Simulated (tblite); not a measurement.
# Energy and gradient calculation of TiHBrOF₂

The run: energy and gradient calculation of TiHBrOF₂, multiplicity 3, SMILES [OH][Ti]([F])([F])[Br]. Method and program: GFN2-xTB, U-SCC (tblite 0.8.0).

The geometry is that of the parent species in another charge or spin state. The geometry comes from this level: PBE0-D4/def2-TZVP.

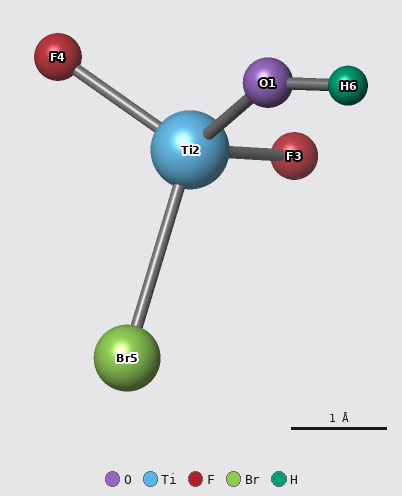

**Figure 1.** The structure as given in the input (ball-and-stick view, seen at a tilt; atoms are numbered from 1 in the order of the input). Sticks mark near contacts.

## Summary

```tsv
quantity	value
outcome	converged
total energy	−19.876448 hartree
basis functions	31
largest force	1.093 eV/Å
dipole moment	3.23 D
hardware	1 thread of Arm Neoverse V2, 24 GiB of memory available, shared host
peak memory	0.068 GiB
```

## Input (script.py)
```python
"""GFN2-xTB energy and gradient"""
import json
import numpy as np
from tblite.interface import Calculator
from tblite.interface import symbols_to_numbers

symbols = list(map(str, np.loadtxt("geom.xyz", skiprows=2, usecols=0, dtype=str, ndmin=1)))
numbers = np.array(symbols_to_numbers(symbols))
positions = np.loadtxt("geom.xyz", skiprows=2, usecols=(1, 2, 3), ndmin=2) / 0.529177210903

xtb = Calculator("GFN2-xTB", numbers, positions, charge=0, uhf=2)
xtb.set("accuracy", 0.1)
xtb.add("spin-polarization", 1.0)
res = xtb.singlepoint()

print(f"Total energy: {res.get('energy'):.8f} Eh")
eps = np.atleast_2d(res.get("orbital-energies")) * 27.211386
occ = np.atleast_2d(res.get("orbital-occupations"))
filled = occ.sum(axis=0) if eps.shape[0] == 1 else occ[0]
homo = np.nonzero(filled > 0.5)[0].max()
print(f"HOMO {eps[0, homo]:.4f} eV")
if homo + 1 < eps.shape[1]:
    print(f"LUMO {eps[0, homo + 1]:.4f} eV, gap {eps[0, homo + 1] - eps[0, homo]:.4f} eV")
mu = res.get("dipole") * 2.541746
print(f"|mu|: {np.linalg.norm(mu):.4f} D, components " + " ".join(f"{c:.4f}" for c in mu))
q = res.get("charges")
g = res.get("gradient")
print("atom     charge      dE/dx        dE/dy        dE/dz   (Eh/bohr)")
for i, s in enumerate(symbols):
    print(f"{s:<2}{i + 1:<3} {q[i]:9.4f} {g[i, 0]:12.7f} {g[i, 1]:12.7f} {g[i, 2]:12.7f}")
print(f"gradient norm {np.linalg.norm(g):.6f} Eh/bohr")
out = {k: np.asarray(res.get(k)).tolist() for k in ("energy", "gradient", "charges", "dipole", "orbital-energies", "orbital-occupations")}
out.update(symbols=symbols, positions=(positions * 0.529177210903).tolist())
json.dump(out, open("results.json", "w"))
```

## File geom.xyz
```
6
start geometry
O     -0.274900    -0.033200     1.341100
Ti     0.197500    -0.170800    -0.345400
F     -1.109400    -0.878800    -1.258500
F      1.622700    -1.170700    -0.453700
Br     0.631200     1.969100    -1.211100
H     -1.024900     0.220300     1.881400
```

Command:
```bash
python script.py
```

## What the program printed
```
------------------------------------------------------------
  cycle        total energy    energy error   density error
------------------------------------------------------------
      1     -19.70041433323  -1.9757280E+01   2.9972427E-01
      2     -19.75236625879  -5.1951926E-02   1.7537612E-01
      3     -19.80446637985  -5.2100121E-02   1.6492307E-01
      4     -19.79866305912   5.8033207E-03   1.3506328E-01
      5     -19.85830890773  -5.9645849E-02   1.0849546E-01
      6     -19.85040765478   7.9012530E-03   9.8654435E-02
      7     -19.83268730696   1.7720348E-02   9.2314345E-02
      8     -19.85493285414  -2.2245547E-02   6.9155948E-02
      9     -19.82571662718   2.9216227E-02   8.1442388E-02
     10     -19.87375224643  -4.8035619E-02   4.9838382E-02
     11     -19.87470340698  -9.5116055E-04   3.5227458E-02
     12     -19.87553554891  -8.3214193E-04   1.9807931E-02
     13     -19.87346521985   2.0703291E-03   3.1468232E-02
     14     -19.85996319543   1.3502024E-02   5.1340284E-02
     15     -19.86984262016  -9.8794247E-03   3.9073528E-02
     16     -19.86831591378   1.5267064E-03   3.8708910E-02
     17     -19.87618415828  -7.8682445E-03   8.7371956E-03
     18     -19.87609031960   9.3838685E-05   8.8805060E-03
     19     -19.87615777014  -6.7450539E-05   7.1456116E-03
     20     -19.87641751154  -2.5974140E-04   2.1709194E-03
     21     -19.87644782434  -3.0312796E-05   1.2584486E-03
     22     -19.87644724876   5.7557304E-07   9.8836552E-04
     23     -19.87644284512   4.4036469E-06   9.0059714E-04
     24     -19.87644707550  -4.2303824E-06   4.2833617E-04
     25     -19.87644791761  -8.4211422E-07   1.8014708E-04
     26     -19.87644800328  -8.5670290E-08   8.3206081E-05
     27     -19.87644801367  -1.0384838E-08   2.0176921E-05
     28     -19.87644801461  -9.4667385E-10   1.9295032E-05
     29     -19.87644801555  -9.3895380E-10   8.3322123E-06
     30     -19.87644801570  -1.4694024E-10   3.8045369E-06
     31     -19.87644801579  -9.0256691E-11   1.7618641E-06
------------------------------------------------------------

 total:                                   0.010 sec
Total energy: -19.87644802 Eh
HOMO -8.0799 eV
LUMO -8.0453 eV, gap 0.0346 eV
|mu|: 3.2343 D, components -1.5613 1.4875 2.4105
atom     charge      dE/dx        dE/dy        dE/dz   (Eh/bohr)
O 1     -0.5072   -0.0000626   -0.0091170   -0.0118089
Ti2      0.8303    0.0063854    0.0180443   -0.0092645
F 3     -0.3800    0.0088179    0.0018822    0.0105230
F 4     -0.3606   -0.0156146    0.0061651    0.0062990
Br5      0.0774   -0.0046527   -0.0180987    0.0080739
H 6      0.3400    0.0051266    0.0011240   -0.0038225
gradient norm 0.040557 Eh/bohr
```

Cost: the tblite run behind this (6 atoms in its input) took 0.14 s of wall time on one thread of Arm Neoverse V2. The machine was shared with other jobs.
